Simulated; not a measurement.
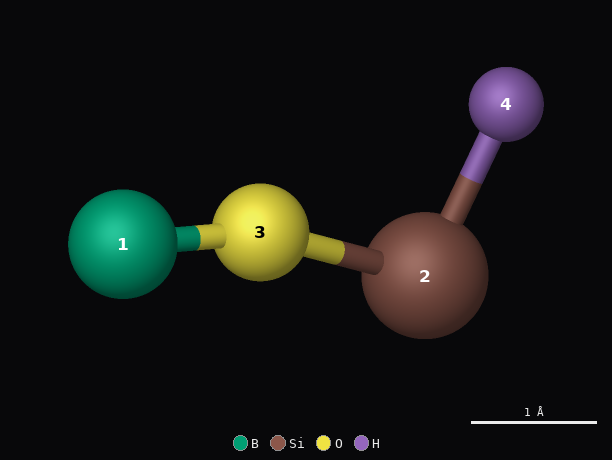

The view is orthographic, and the bar gives the scale. The computed structure is the end point of a PBE0-D4/def2-TZVP optimisation. No frequency run is at hand to confirm it as a minimum.

Give an XYZ file in the frame of the picture: x to the right, y up, z towards the viewer, origin at the mean of the atomic positions.

```xyz
4
BHOSi
B   -1.65  -0.24   0.95
Si   0.77  -0.49  -0.71
O   -0.55  -0.15   0.29
H    1.42   0.88  -0.52
```

Run time: the PBE0-D4/def2-TZVP run behind this (4 atoms in its input) needed 11 s (wall time) on 2 threads of Arm Neoverse V1. The host was shared with other jobs. The program was a development build.
